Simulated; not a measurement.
# ZrC (model cell, started as CsCl type): following an unstable mode

Wanted: the energy along a soft mode of ZrC (model cell, started as CsCl type) and the structure at the end.

Main program and level: unnamed code; DFT LDA, scalar-relativistic, plane waves, PAW.

The structure was built from a prototype and need not be the compound's stable phase.

## 1. The starting structure

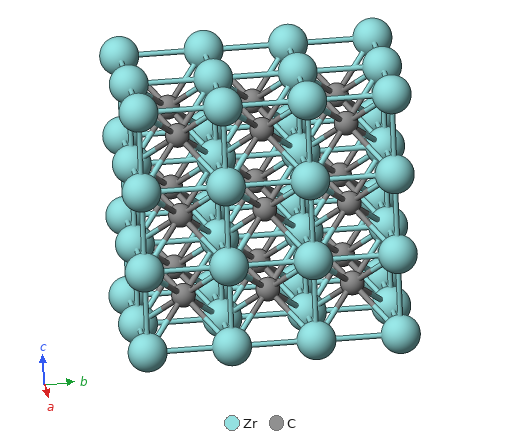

Start, viewed slightly off an axis; zirconium light teal, carbon grey. 2×3×3 cells are drawn. Some periodic images of atoms are drawn too.

Coordinates:

```cif
data_structure
_symmetry_space_group_name_H-M 'Pm-3m'
_symmetry_Int_Tables_number 221
_cell_length_a 2.8705
_cell_length_b 2.8705
_cell_length_c 2.8705
_cell_angle_alpha 90.000
_cell_angle_beta 90.000
_cell_angle_gamma 90.000
_cell_volume 23.65
loop_
_atom_site_label
_atom_site_type_symbol
_atom_site_symmetry_multiplicity
_atom_site_Wyckoff_symbol
_atom_site_fract_x
_atom_site_fract_y
_atom_site_fract_z
_atom_site_occupancy
Zr1 Zr 1 a 0.00000 0.00000 0.00000 1
C1 C 1 b 0.50000 0.50000 0.50000 1
```

## 2. Response at finite wavevector

The cell comes from relaxations at this level that are not shown. Stability and thermal properties need the whole zone. Linear response on a 4×4×4 q mesh gives force constants as far as a supercell of that size would.

The input, input.yaml:

```yaml
crystal:
  lattice:
    - [2.8705367897, 0.0, 0.0]
    - [0.0, 2.8705367897, 0.0]
    - [0.0, 0.0, 2.8705367897]
  atoms:
    - { symbol: Zr, position: [0.0, 0.0, 0.0] }
    - { symbol: C, position: [0.5, 0.5, 0.5] }
kpoints:
  mp_grid: { grid: [12, 12, 12] }
hamiltonian:
  xc: lda
scf:
  occupations: { method: methfessel_paxton, width: 0.15 }
output:
  eigenvalues: true
phonons:
  method: dfpt
  qmesh: [4, 4, 4]
  temperatures: { t_max: 1000, t_step: 50 }
  qpath:
    path:
      - [[0.0, 0.0, 0.0], [0.0, 0.5, 0.0], [0.5, 0.5, 0.0], [0.0, 0.0, 0.0], [0.5, 0.5, 0.5], [0.0, 0.5, 0.0]]
      - [[0.5, 0.5, 0.5], [0.5, 0.5, 0.0]]
    npoints: 10
```

The run is started by

```console
dft run input.yaml --threads 4 --pin off --max-ram 7168MiB --backend cpu --events-out ev --progress --plain --runs-dir out
```

Numbers of over 12 decimals in the logs are rounded to 6 here.

What it wrote:

```text
Engine: dft, aarch64-unknown-linux-gnu
Pseudopotentials: kind: paw
Pseudopotential: Zr, paw, valence charge 12, recommended cutoff 420 eV (normal), Zr.paw
Pseudopotential: C, paw, valence charge 4, recommended cutoff 420 eV (normal), C.paw
Functional definition: SPW92
  exchange = slater_x
  correlation = pw_c
Crystal: 2 atoms, lattice volume = 23.653 Å³
Basis set: ecut = 420 eV, 461 PW (Γ), exchange–correlation on 40×40×40 points (8 copies of the dense FFT grid, shifted against one another)
Bands: 12, of which v1, the nominal top of the filled ones, is band 8 counted from 1 (7 counted from 0)
Symmetry: 48 space group operations
k-points: 84 of 1728
Non-local potential: Zr, projectors of the file, l = 0: 3, l = 1: 2, l = 2: 2, l = 3: 2
Non-local potential: C, projectors of the file, l = 0: 2, l = 1: 2, l = 2: 1
PAW form: soft (Blöchl's): semilocal exchange-correlation on the pseudo side does not see the compensation charge
PAW frozen core: Zr, regenerated for the run's functional, and the local potential with it (the file was generated under x = pbe(κ = 0.804, μ = 0.219515), c = pbe(β = 0.066725))
PAW frozen core: C, regenerated for the run's functional, and the local potential with it (the file was generated under x = pbe(κ = 0.804, μ = 0.219515), c = pbe(β = 0.066725))
PAW one-centre angular grid: Zr, 590 points (default); XC on 64 Gauss nodes
PAW one-centre angular grid: C, 110 points (default); XC on 64 Gauss nodes
Initial density: superposition of atomic densities (neutral atoms: chi_scale 0, normalization atom), corrected by the library's trained network
Initial wavefunctions: pseudopotential atomic-orbital guess
Functional: x = slater, c = lda
SCF iter   1: F=—  HF=-4319.904087 eV  |F-HF|=—  |Δ(HF+E_count)|=         —  Δρ=1.06e-2  dr2=3.57e-2  ethr=1.77e-3  ⟨swp⟩=5.0  Hψ=5124  notcnv=0
preconditioner: auto → none  [metal: Δε(μ)=0.004 eV  Ē_g=17.694 eV  σ=0.150 eV  W_gap=0.02  n_scr=6 (ndim 8)  ℏωp=28.6 eV  f_vac=0.000  D(μ)=2.35/eV (n_scr^D=26)  sad-step TF]
SCF iter   2: F=—  HF=-4319.901047 eV  |F-HF|=—  |Δ(HF+E_count)|=   3.04e-3  S|Δr|=    0.00e0  Δρ=7.30e-3  dr2=1.93e-2  ethr=2.23e-4  ⟨swp⟩=1.0  Hψ=1680  notcnv=0
SCF iter   3: F=—  HF=-4319.897993 eV  |F-HF|=—  |Δ(HF+E_count)|=   3.05e-3  S|Δr|=    0.00e0  Δρ=1.29e-3  dr2=1.58e-4  ethr=1.21e-4  ⟨swp⟩=1.9  Hψ=1116  notcnv=0
SCF iter   4: F=—  HF=-4319.897947 eV  |F-HF|=—  |Δ(HF+E_count)|=   4.64e-5  S|Δr|=    0.00e0  Δρ=2.45e-4  dr2=1.76e-5  ethr=9.90e-7  ⟨swp⟩=2.0  Hψ=1658  notcnv=0
SCF iter   5: F=—  HF=-4319.897943 eV  |F-HF|=—  |Δ(HF+E_count)|=   4.07e-6  S|Δr|=    0.00e0  Δρ=6.36e-5  dr2=1.24e-6  ethr=1.10e-7  ⟨swp⟩=2.6  Hψ=1680  notcnv=0
SCF iter   6: F=—  HF=-4319.897942 eV  |F-HF|=—  |Δ(HF+E_count)|=   6.49e-7  S|Δr|=    0.00e0  Δρ=6.12e-6  dr2=8.06e-9  ethr=7.77e-9  ⟨swp⟩=2.7  Hψ=1694  notcnv=0
SCF iter   7: F=—  HF=-4319.897942 eV  |F-HF|=—  |Δ(HF+E_count)|=   2.25e-9  S|Δr|=    0.00e0  Δρ=4.07e-7  dr2=3.04e-11  ethr=5.04e-11  ⟨swp⟩=2.2  Hψ=1633  notcnv=0
SCF iter   8: F=-4319.897942 eV  HF=-4319.897942 eV  |F-HF|=1.82e-12  |Δ(HF+E_count)|=  2.73e-12  S|Δr|=    0.00e0  Δρ=1.87e-8  dr2=6.95e-14  ethr=1.00e-12  ⟨swp⟩=5.1  Hψ=3929  notcnv=0
SCF 1 converged in 8 iterations: F = -4319.897942 eV  dr2 = 6.95e-14
  greatest PAW one-centre occupation: 0.998 electrons in one spin orbital (limit 2), on the Zr atom at site 0 (counted from 0), in its partial waves of l = 0
Initial density: read from a saved state, or passed on in memory by an earlier SCF of this step, an earlier step, the calling program or the single point that the run made first
iter 1 solved again at ethr=3.82e-8 eV; its pass at ethr=3.10e-3 eV (dr2=6.12e-6 eV) is discarded
SCF iter   1: F=—  HF=-4319.897944 eV  |F-HF|=—  |Δ(HF+E_count)|=         —  Δρ=4.31e-7  dr2=2.36e-11  ethr=3.82e-8  ⟨swp⟩=3.3  Hψ=8134  notcnv=0
eigensolver tolerance schedule: the retry pair's looser diagonalisation over-reported the residual by 258932.63 of it (diagonalisation noise at an unbounded share of the residual, at the tolerance the schedule requests for it); recorded, not acted on — ethr = c·dr2/N_el stays at c = 1.0e-1
preconditioner: auto → none  [metal: Δε(μ)=0.008 eV  Ē_g=17.708 eV  σ=0.150 eV  W_gap=0.05  n_scr=6 (ndim 8)  ℏωp=28.6 eV  f_vac=0.000  D(μ)=2.49/eV (n_scr^D=26)]
SCF iter   2: F=—  HF=-4319.897942 eV  |F-HF|=—  |Δ(HF+E_count)|=   1.75e-6  S|Δr|=    0.00e0  Δρ=2.74e-7  dr2=1.23e-11  ethr=1.00e-12  ⟨swp⟩=2.9  Hψ=2128  notcnv=0
SCF iter   3: F=-4319.897942 eV  HF=-4319.897942 eV  |F-HF|=0.00e0  |Δ(HF+E_count)|=  3.64e-12  S|Δr|=    0.00e0  Δρ=1.67e-7  dr2=4.16e-12  ethr=1.00e-12  ⟨swp⟩=2.1  Hψ=2120  notcnv=0
SCF 2 converged in 3 iterations: F = -4319.897942 eV  dr2 = 4.16e-12
phonons: the bands overlap, so this run is a metal and interpolates without the dipole-dipole term. If the crystal is really an insulator or semiconductor, its LO-TO splitting is missing
NSCF: frozen V_eff on 84 k-points
NSCF: frozen V_eff on 196 k-points
DFPT response loops at q = (0, 0, 0) (fractional): preconditioner auto → Kerker (q_TF=auto, 2.556 Å⁻¹) (partly filled bands, converged f_vac=0.000); β = 1.00, the filter's whole step (`scf.mixing.beta` (0.50) is not read by the response loops under this deck's `scf.mixing.preconditioner`; to damp them name `kerker` or `kerker_dos`, under which they read `scf.mixing.beta`, and type it under 1.00, their step now; both keys bind the ground state too); Broyden in place of MSR1
NSCF: frozen V_eff on 1176 k-points
DFPT response loops at q = (0, 0, 0.25) (fractional): mixed as the last ones told, above
NSCF: frozen V_eff on 686 k-points
DFPT response loops at q = (0, 0, -0.5) (fractional): mixed as the last ones told, above
NSCF: frozen V_eff on 2016 k-points
DFPT response loops at q = (0, 0.25, 0.25) (fractional): mixed as the last ones told, above
NSCF: frozen V_eff on 1176 k-points
DFPT response loops at q = (0, 0.25, -0.5) (fractional): mixed as the last ones told, above
NSCF: frozen V_eff on 686 k-points
DFPT response loops at q = (0, -0.5, -0.5) (fractional): mixed as the last ones told, above
NSCF: frozen V_eff on 1872 k-points
DFPT response loops at q = (0.25, 0.25, 0.25) (fractional): mixed as the last ones told, above
NSCF: frozen V_eff on 2016 k-points
DFPT response loops at q = (0.25, 0.25, -0.5) (fractional): mixed as the last ones told, above
NSCF: frozen V_eff on 1176 k-points
DFPT response loops at q = (0.25, -0.5, -0.5) (fractional): mixed as the last ones told, above
NSCF: frozen V_eff on 392 k-points
DFPT response loops at q = (-0.5, -0.5, -0.5) (fractional): mixed as the last ones told, above
SCF converged after 8 iterations
Stability not checked: this state was not tested for a lower state beside it, because cold or Methfessel-Paxton smearing, or corrected tetrahedra, fill the levels in a way that the test cannot read (fill_not_monotonic; see scf.lower_state_search)
Free energy (F): -4319.897942 eV
Harris-Foulkes:  -4319.897942 eV  (|F-HF|=1.82e-12)
Internal energy: -4319.896387 eV  (E = F + TS)
E sigma→0 (E₀):  -4319.897553 eV
Entropy (-TS):   -0.001555 eV (-0.778 meV/atom)
Fermi energy:    16.552746 eV
Step filling:    the computed levels leave a gap of 0.0145 eV = 0.1 smearing widths at the electron count; against every level under it full and every level over it empty, smearing changes F+E_penalty+E_count by -0.743 meV and its σ→0 estimate by -0.354 meV
--- Per-component energies (eV) ---
  E_band       = -22.612244
  E_kinetic    = 424.937190
  E_local      = -532.900829  (includes V_loc(G=0)·N_el)
  E_nonlocal   = 111.375623
  E_hartree    = 158.245819
  E_xc         = -210.218461
  E_vxc        = -252.600418  (∫ρ·V_xc dr)
  E_paw        = -2940.042207  (= ΣΔE_a)
  E_vpaw       = -89.915473  (= ΣTr[D̂ρ^β])
  E_aug_tail   = 0.000027  (compensation charges beyond the density's cutoff)
  E_ewald      = -1331.726782
  E_core_change = 0.433233  (= ΣΔE_core)
  E_smearing   = -0.001555  (= −TS)
  E_closure    = 0.000000  (closes the sum)
  Σ components = -4319.897942   (vs F -4319.897942, Δ=0.00e0)
--- Band table (eV; the first three rows and the last of 84) ---
  k-point 0: bands = [... 4 lower, 4.6705, 14.4500, 14.4500, 17.8284, 17.8284, 17.8284, 22.1327, 22.1327]
  k-point 1: bands = [... 4 lower, 4.8208, 14.4424, 14.5135, 17.6062, 17.6062, 17.7635, 22.1644, 22.3212]
  k-point 2: bands = [... 4 lower, 5.2427, 14.1354, 14.6943, 17.0714, 17.0714, 18.0104, 22.2527, 22.7876]
  k-point 83: bands = [... 4 lower, 9.5200, 10.9469, 10.9469, 10.9469, 24.8422, 24.8422, 25.7228, 25.7228]
--- Phonons (Γ-DFPT): 2 representative perturbations + reference (Σ response iterations 6) ---
  ASR residual: 1.275e-5 → 0.000e0 eV/Å²; symmetrization residual: 8.242e-7 eV/Å²
  ASR residual per site (eV/Å²): 9.87e-6 1.28e-5
  Γ frequencies (cm⁻¹): 0.00 0.00 0.00 224.26 224.26 224.26
--- Phonons (arbitrary-q DFPT): 10 irreducible q on the 4×4×4 mesh ---
  q = [0.0000, 0.0000, 0.0000] (star 1, of the zone-centre solve; hermiticity 8.40e-7, symmetrization 2.48e-13): -0.00 -0.00 0.00 224.26 224.26 224.26
  q = [0.0000, 0.0000, 0.2500] (star 6, 4 solved perturbations in 1848 linear systems a pass and spin channel, the states on 588 of 1728 k-point pairs; hermiticity 2.14e-7, symmetrization 6.33e-14): -134.41 -134.41 109.25 200.56 200.56 374.65
  q = [0.0000, 0.0000, -0.5000] (star 3, 4 solved perturbations in 1078 linear systems a pass and spin channel, the states on 343 of 1728 k-point pairs; hermiticity 3.05e-9, symmetrization 1.88e-9): -214.98 -214.98 165.03 199.10 199.10 482.80
  q = [0.0000, 0.2500, 0.2500] (star 12, 4 solved perturbations in 3108 linear systems a pass and spin channel, the states on 1008 of 1728 k-point pairs; hermiticity 1.65e-7, symmetrization 1.44e-14): -234.26 50.70 96.24 105.75 343.32 352.34
  q = [0.0000, 0.2500, -0.5000] (star 12, 6 solved perturbations on 588 of 1728 k-point pairs; hermiticity 1.07e-7, symmetrization 3.58e-8): -188.33 -186.86 83.91 240.33 342.65 464.29
  q = [0.0000, -0.5000, -0.5000] (star 3, 4 solved perturbations in 1078 linear systems a pass and spin channel, the states on 343 of 1728 k-point pairs; hermiticity 7.99e-8, symmetrization 9.06e-13): -229.18 -225.69 257.95 257.95 417.57 417.57
  q = [0.2500, 0.2500, 0.2500] (star 8, 2 solved perturbations on 936 of 1728 k-point pairs; hermiticity 4.34e-7, symmetrization 5.00e-14): 24.08 68.35 68.35 269.82 327.77 327.77
  q = [0.2500, 0.2500, -0.5000] (star 12, 4 solved perturbations in 3108 linear systems a pass and spin channel, the states on 1008 of 1728 k-point pairs; hermiticity 1.04e-7, symmetrization 7.29e-9): -91.54 58.96 98.77 249.86 336.64 438.16
  q = [0.2500, -0.5000, -0.5000] (star 6, 4 solved perturbations in 1848 linear systems a pass and spin channel, the states on 588 of 1728 k-point pairs; hermiticity 6.36e-8, symmetrization 6.27e-10): 67.73 79.28 234.20 234.20 386.01 386.01
  q = [-0.5000, -0.5000, -0.5000] (star 1, 2 solved perturbations on 196 of 1728 k-point pairs; hermiticity 2.35e-9, symmetrization 1.17e-9): 192.39 192.39 192.39 330.24 330.24 330.24
  sum rule: each row above includes the acoustic sum rule's correction from the zone centre's row sums; it moved no ω² by more than (0.54 cm⁻¹)²
  mesh force constants: q→R imaginary residual 1.05e-18; ASR residual 1.275e-5 → 0.000e0 eV/Å²; symmetrization residual 6.217e-15 eV/Å²
  interpolated dispersion: 62 rows × 6 modes
  density of states and harmonic sums: on the 24×24×24 q-mesh, interpolated from the force constants of a 4×4×4 supercell (no non-analytic term)
  largest difference from the sums on the solved wave vectors: F 1.40e-1 eV, S 1.84e-4 and C_V 5.48e-5 eV/K
  zero-point energy: 0.068919 eV/cell   skipped modes (ω ≤ 0): 754, of them read as no rigid motion or as one in doubt: 751 (1.678e0 modes/cell left out, lowest -269.20 cm⁻¹)   left out of the sums: 2.80e-1 of the cell's modes: C_V's classical limit lies that fraction below 3 k_B per atom; for a crystal, a wire or a layer, F and S can be off by more, and a phonons.interpolated_qmesh denser along its periods is the remedy for the sampling
```

Wall time 85 s (4 threads of Arm Neoverse V2, shared host); peak memory 1 GiB.

This step gave:

- volume per atom: 11.83 Å³
- gap on the k-mesh: 0 eV
- sum-rule residual before enforcement: 1.28e-5 eV/Å²
- lowest frequency on the path: -268.6 cm⁻¹
- point group: m-3m
- highest frequency on the path or at a solved wavevector: 482.8 cm⁻¹
- highest optical mode at the zone centre (no LO-TO term): 224.3 cm⁻¹
- lowest optical zone-centre mode: 224.3 cm⁻¹
- lowest mode on the q mesh (acoustic modes at Γ apart): -234.3 cm⁻¹

Frequencies (cm⁻¹) solved at each irreducible wavevector; negative means imaginary. Frequencies by wavevector, by row:

| q in reciprocal lattice units | star | mode 1 | mode 2 | mode 3 | mode 4 | mode 5 | mode 6 |
| --- | --- | --- | --- | --- | --- | --- | --- |
| 0 0 0 | 1 | 0 | 0 | 0 | 224.3 | 224.3 | 224.3 |
| 0 0 0.25 | 6 | -134.4 | -134.4 | 109.2 | 200.6 | 200.6 | 374.6 |
| 0 0 -0.5 | 3 | -215 | -215 | 165 | 199.1 | 199.1 | 482.8 |
| 0 0.25 0.25 | 12 | -234.3 | 50.7 | 96.2 | 105.8 | 343.3 | 352.3 |
| 0 0.25 -0.5 | 12 | -188.3 | -186.9 | 83.9 | 240.3 | 342.6 | 464.3 |
| 0 -0.5 -0.5 | 3 | -229.2 | -225.7 | 257.9 | 257.9 | 417.6 | 417.6 |
| 0.25 0.25 0.25 | 8 | 24.1 | 68.3 | 68.3 | 269.8 | 327.8 | 327.8 |
| 0.25 0.25 -0.5 | 12 | -91.5 | 59 | 98.8 | 249.9 | 336.6 | 438.2 |
| 0.25 -0.5 -0.5 | 6 | 67.7 | 79.3 | 234.2 | 234.2 | 386 | 386 |
| -0.5 -0.5 -0.5 | 1 | 192.4 | 192.4 | 192.4 | 330.2 | 330.2 | 330.2 |

Interpolated from a 4×4×4 q mesh. The phonon branches at the labelled points (cm⁻¹):

| point | branch 1 | branch 2 | branch 3 | branch 4 | branch 5 | branch 6 |
| --- | --- | --- | --- | --- | --- | --- |
| Γ | 0 | 0 | 0 | 224 | 224 | 224 |
| X | -215 | -215 | 165 | 199 | 199 | 483 |
| M | -229 | -226 | 258 | 258 | 418 | 418 |
| Γ | 0 | 0 | 0 | 224 | 224 | 224 |
| R | 192 | 192 | 192 | 330 | 330 | 330 |
| X | -215 | -215 | 165 | 199 | 199 | 483 |
| jump to R | 192 | 192 | 192 | 330 | 330 | 330 |
| M | -229 | -226 | 258 | 258 | 418 | 418 |

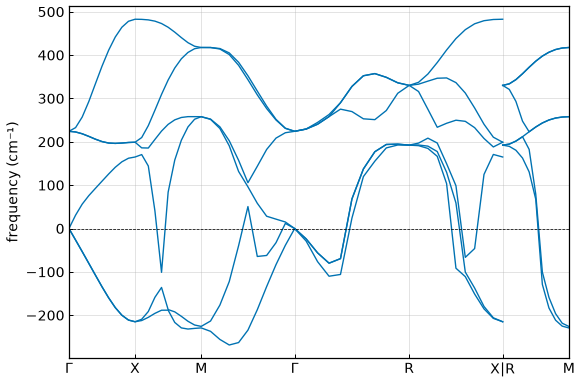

Phonon branches along the path.

Symmetry leaves 10 wavevectors to solve. The lowest mode among them, the acoustic zeros apart, lies at q = (0, 0.25, 0.25) and is imaginary, 234.3i cm⁻¹, so the energy falls along it. Between them the interpolated path dips to 269i cm⁻¹.

## 3. The mode frozen in, largest atomic shift 0 Å

The mode followed lies at q = (0, 0.25, 0.25) with frequency 234.3i cm⁻¹, the softest among the wavevectors solved. At small amplitude the distorted cell has space group no. 51 by a symmetry search on the positions. The undistorted cell that holds it gives the zero of energy on the same k mesh.

System of this step: ZrC (model cell, started as CsCl type). Symmetry: Pm-3m, No. 221, cubic system. The conventional cell has a = 2.871 Å, b = 2.871 Å, c = 2.871 Å, α = 90.00°, β = 90.00°, γ = 90.00°. Nearest to Zr lie 8 C at 2.49 Å. Nearest to C lie 8 Zr at 2.49 Å. Farther neighbours are not listed.

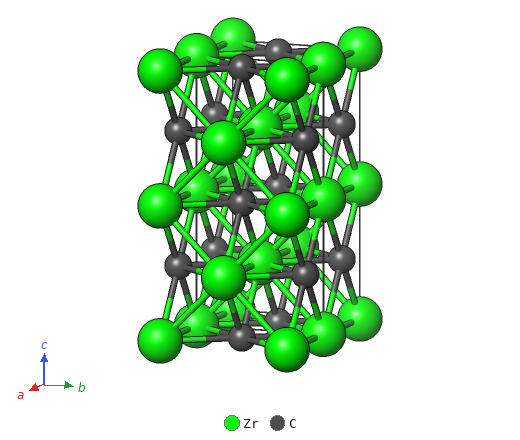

The cell of this step (zirconium green, carbon dark grey). 2×1×1 cells are drawn. Some periodic images of atoms are drawn too.

The input, input.yaml:

```yaml
crystal:
  lattice:
    - [2.8705367897, 0.0, 0.0]
    - [0.0, 2.8705367897, -2.8705367897]
    - [0.0, 5.7410735793, 5.7410735793]
  atoms:
    - { symbol: Zr, position: [0.0, 1.0, 0.0] }
    - { symbol: Zr, position: [0.0, 0.5, 0.25] }
    - { symbol: Zr, position: [0.0, 0.0, 0.5] }
    - { symbol: Zr, position: [0.0, 0.5, 0.75] }
    - { symbol: C, position: [0.5, 0.0, 0.25] }
    - { symbol: C, position: [0.5, 0.5, 0.5] }
    - { symbol: C, position: [0.5, 0.0, 0.75] }
    - { symbol: C, position: [0.5, 0.5, 0.0] }
kpoints:
  mp_grid: { grid: [12, 8, 4] }
hamiltonian:
  xc: lda
scf:
  occupations: { method: methfessel_paxton, width: 0.15 }
output:
  forces: true
  stress: true
  eigenvalues: true
```

What it wrote:

```text
[...]
Crystal: 8 atoms, lattice volume = 94.613 Å³
Basis set: ecut = 420 eV, 1847 PW (Γ)
Bands: 40, of which v1, the nominal top of the filled ones, is band 32 counted from 1 (31 counted from 0)
Symmetry: 32 space group operations
[...]
k-points: 105 of 384
[...]
k-point 0: bands = [... 28 lower, 15.9177, 16.5500, 16.5500, 16.7418, 16.7418, 17.8340, 17.8340, 17.8342, ... 4 higher]
  k-point 1: bands = [... 28 lower, 16.3345, 16.4269, 16.6664, 16.7240, 16.9618, 17.3720, 17.5978, 17.8132, ... 4 higher]
  k-point 2: bands = [... 28 lower, 16.5861, 16.5861, 16.8239, 16.8239, 17.0935, 17.0935, 17.1244, 17.1244, ... 4 higher]
  k-point 104: bands = [... 28 lower, 17.0133, 17.0133, 17.0133, 17.0133, 17.0295, 17.0295, 17.0295, 17.0295, ... 4 higher]
[key lines of the parts left out:]
SCF converged after 6 iterations
Free energy (F): -17279.597881 eV
Fermi energy:    16.562175 eV
P = ⅓ Tr σ = -0.0200 GPa (-0.200 kbar)
```

Wall time 4.6 s (4 threads); peak memory 0.58 GiB.

This step gave:

```
pressure                         : -0.02002 GPa
energy from the undistorted cell : 0 meV/atom
```

The run ends at a pressure of -0.02 GPa.

## 4. The mode frozen in, largest atomic shift 0.6 Å

The atoms are moved along the unstable eigenvector, the largest shift by 0.6 Å, with the cell fixed.

input.yaml, the sections that differ from step 3:

```yaml
crystal:
  lattice:
    - [2.8705367897, 0.0, 0.0]
    - [0.0, 2.8705367897, -2.8705367897]
    - [0.0, 5.7410735793, 5.7410735793]
  atoms:
    - { symbol: Zr, position: [-0.0780649999, 1.0, 0.0] }
    - { symbol: Zr, position: [0.0, 0.5, 0.25] }
    - { symbol: Zr, position: [0.0780649999, 0.0, 0.5] }
    - { symbol: Zr, position: [0.0, 0.5, 0.75] }
    - { symbol: C, position: [0.5, 0.0, 0.25] }
    - { symbol: C, position: [0.7090201394, 0.5, 0.5] }
    - { symbol: C, position: [0.5, 0.0, 0.75] }
    - { symbol: C, position: [0.2909798606, 0.5, 0.0] }
# kpoints, hamiltonian, scf, output: as in step 3
```

What it wrote:

```text
[...]
Crystal: 8 atoms, lattice volume = 94.613 Å³
Basis set: ecut = 420 eV, 1847 PW (Γ)
Bands: 40, of which v1, the nominal top of the filled ones, is band 32 counted from 1 (31 counted from 0)
Symmetry: 8 space group operations
[...]
k-points: 105 of 384
[...]
k-point 0: bands = [... 28 lower, 15.6774, 15.7855, 16.1029, 16.6146, 17.0015, 17.9031, 18.0485, 18.6828, ... 4 higher]
  k-point 1: bands = [... 28 lower, 15.3328, 16.0631, 16.3637, 16.5182, 17.2252, 17.5166, 17.9627, 18.6601, ... 4 higher]
  k-point 2: bands = [... 28 lower, 15.5681, 15.5681, 16.4258, 16.4258, 17.6232, 17.6232, 17.8315, 17.8315, ... 4 higher]
  k-point 104: bands = [... 28 lower, 15.1441, 15.1441, 16.1683, 16.1683, 17.5775, 17.5775, 18.7631, 18.7631, ... 4 higher]
[key lines of the parts left out:]
SCF converged after 7 iterations
Free energy (F): -17280.271898 eV
Fermi energy:    16.619925 eV
P = ⅓ Tr σ = 10.0231 GPa (100.231 kbar)
```

The job ended after 4.7 s (4 threads; peak memory 0.59 GiB).

Numbers from this step:

```
pressure                         : 10.02 GPa
energy from the undistorted cell : -84.28 meV/atom
```

The energy, extrapolated to zero smearing, is -84.28 meV/atom against the undistorted cell.

The run ends at a pressure of 10.02 GPa, with forces up to 1.9 eV/Å.

(Continued in part 2 of 3.)

[Logs are printed without paths, hosts, clocks, repeated set-up lines and the standing remarks that a program may print on its own settings, such as how far it seeks lower states.]

[Hosts, paths, dates, database ids (printed as entryN), source tags and the programs' standing remarks are cut or masked in the printed files.]
